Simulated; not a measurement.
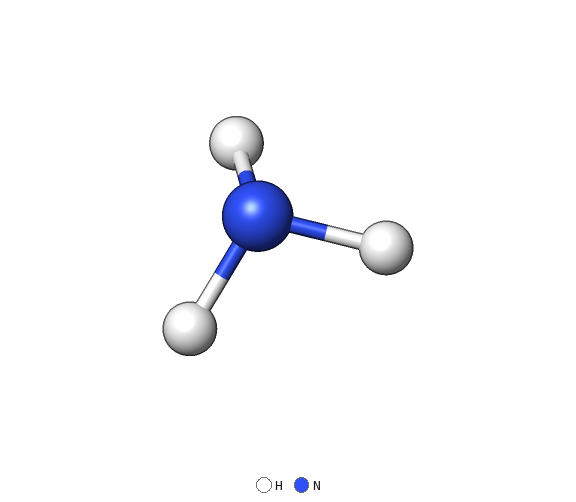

Sticks follow a distance rule. Harmonic vibrations computed with RKS PBE0-D4/def2-TZVP at a stationary point of the same level.

> Is this a minimum or a saddle point?

A minimum: no imaginary frequency, and the lowest mode lies at 1031 cm⁻¹.

> How many vibrational modes are there, and where do they lie?

6 modes: 1031, 1670, 1670, 3502, 3631, 3631 cm⁻¹.

Time and hardware: a run of the PBE0-D4/def2-TZVP vibrational analysis behind this (4 atoms in its input) needed 2.3 s of wall time on 4 threads of Arm Neoverse V2. The host was shared with other jobs. The program was a development build.
